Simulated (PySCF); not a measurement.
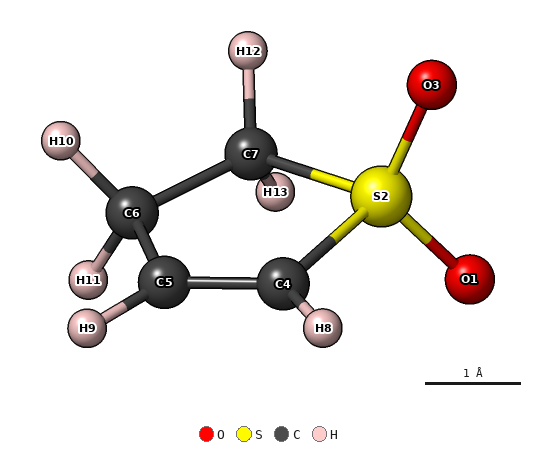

**Figure 1.** The structure as given in the input (ball-and-stick view, seen at a tilt; atoms are numbered from 1 in the order of the input).

Run report: C4H6O2S, single-point calculation

System: C4H6O2S.
Method: M06-L/6-31G*, RKS (PySCF 2.14.0).

The geometry comes from this level: GFN2-xTB.

Input file (run.py):
```python
from pyscf import gto, dft

mol = gto.M(
    atom='''
O       -0.925840       0.073010      -2.332940
S        0.100430      -0.317740      -1.406310
O        1.297330      -0.894750      -1.953340
C       -0.574230      -1.365830      -0.118830
C       -0.505620      -0.756960       1.043350
C        0.083060       0.624600       1.105140
C        0.515000       1.073140      -0.281210
H       -0.958410      -2.338320      -0.346550
H       -0.848350      -1.184410       1.973960
H        0.926850       0.610930       1.799600
H       -0.665200       1.300980       1.525540
H        1.583590       1.235700      -0.366990
H       -0.028610       1.939640      -0.641410
''',
    verbose=3,
    max_memory=1860,
    basis='6-31g*',
)

myscf = dft.RKS(mol)
myscf.xc = 'm06-l'
myscf.grids.level = 5
myscf.conv_tol = 1e-10
myscf.kernel()
if not myscf.converged:
    myscf = myscf.newton().run(myscf.mo_coeff, myscf.mo_occ)

e_final = myscf.e_tot
print(f'total energy: {e_final:.8f} hartree')
```

Command:
```bash
OMP_NUM_THREADS=1 python run.py
```

What the program printed:
```
converged SCF energy = -704.529785785812
total energy: -704.52978579 hartree
```

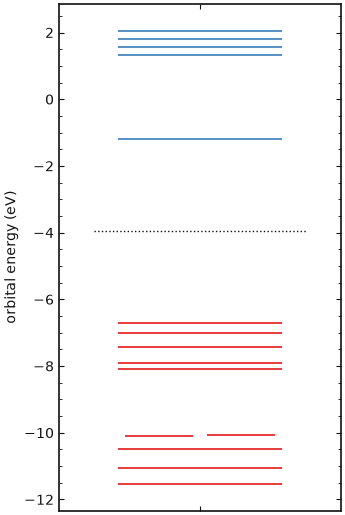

**Figure 2.** Orbital energies near the frontier; the dotted line parts filled from empty levels, and levels within 0.02 eV of each other stand side by side. Highest filled −6.72 eV, lowest empty −1.20 eV, 5.52 eV apart.

Results in brief:

- outcome: converged
- total energy: −704.529786 hartree
- basis functions: 114
- HOMO: −6.72 eV
- LUMO: −1.20 eV
- dipole moment: 5.24 D
- hardware: 1 thread of Intel Xeon @ 2.70GHz, 189 GiB of memory available, shared host
- wall time: 95 s
- peak memory: 0.66 GiB
